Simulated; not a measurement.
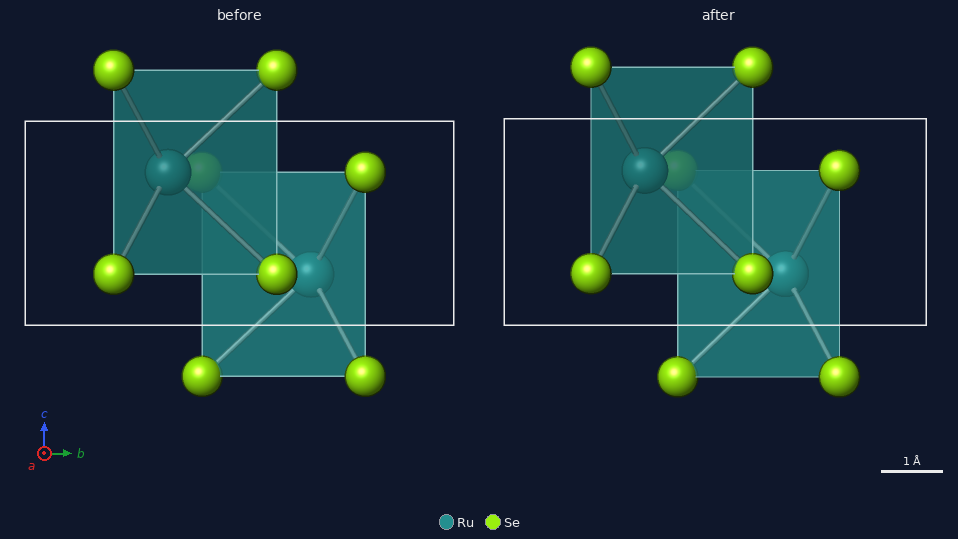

The structure of crystalline RuSe3 (built on the Ni3Sn (D0_19)_194 type) (coarse preliminary run) before (left) and after (right) a relaxation, at one scale.

A polyhedral model of the cell of the calculation, seen along the a axis.

Case: Ni3Sn (D0_19) type (P6_3/mmc, No. 194).

Theory: DFT PBE, scalar-relativistic, plane waves, PAW.

The input:
```yaml
crystal:
  lattice:
    - [8.18255051, 0.0, 0.0]
    - [-4.091275255, 7.0862966095, 0.0]
    - [0.0, 0.0, 3.3724600266]
  atoms:
    - { symbol: Ru, position: [0.3333333333, 0.6666666667, 0.25] }
    - { symbol: Ru, position: [0.6666666667, 0.3333333333, 0.75] }
    - { symbol: Se, position: [0.7934820111, 0.5869640222, 0.25] }
    - { symbol: Se, position: [0.2065179889, 0.7934820111, 0.75] }
    - { symbol: Se, position: [0.4130359778, 0.2065179889, 0.25] }
    - { symbol: Se, position: [0.2065179889, 0.4130359778, 0.75] }
    - { symbol: Se, position: [0.7934820111, 0.2065179889, 0.25] }
    - { symbol: Se, position: [0.5869640222, 0.7934820111, 0.75] }
basis:
  ecutwfc: 420
kpoints:
  mp_grid: { grid: [3, 3, 6] }
hamiltonian:
  xc: pbe
scf:
  occupations: { method: gaussian, width: 0.1 }
  lower_state_search: "off"
output:
  forces: true
  stress: true
  eigenvalues: true
relax:
  adjacent_minimum: "off"
  f_tol: 0.04
  max_steps: 70
  cell: { stress_tol: 0.4 }
```

Launched with:
```bash
dft run input.yaml --threads 1 --pin off --max-ram 2560MiB --backend cpu --events-out ev --progress --plain --runs-dir out
```

Describe what moved and what it gained.

Answer. Over 1 accepted move (2 points after the start) the energy falls by 13.3 meV per cell of the calculation. Largest force component: 0.01 eV/Å at the start, 0.02 eV/Å at the end. Pressure: −0.09 GPa at the start and −0.01 GPa at the end. At 1 point the geometry stayed and the basis and grid were re-selected for the new cell (energy shift of 0.5 meV per cell of the calculation at most each time). The largest moves relative to the cell, 0.011 Å, are those of Se3, Se4, Se5, Se6, Se7 and Se8. Se4 goes along [−1 1 0]. Ru stays in place. The volume changes by −1.9 %, with a = b 8.183 → 8.057 Å (−1.5 %), c 3.372 → 3.412 Å (+1.2 %). The space group stays P6_3/mmc (No. 194). The run took 37 s on 1 thread of Arm Neoverse V1, with other jobs on the host, peak memory 0.53 GiB.
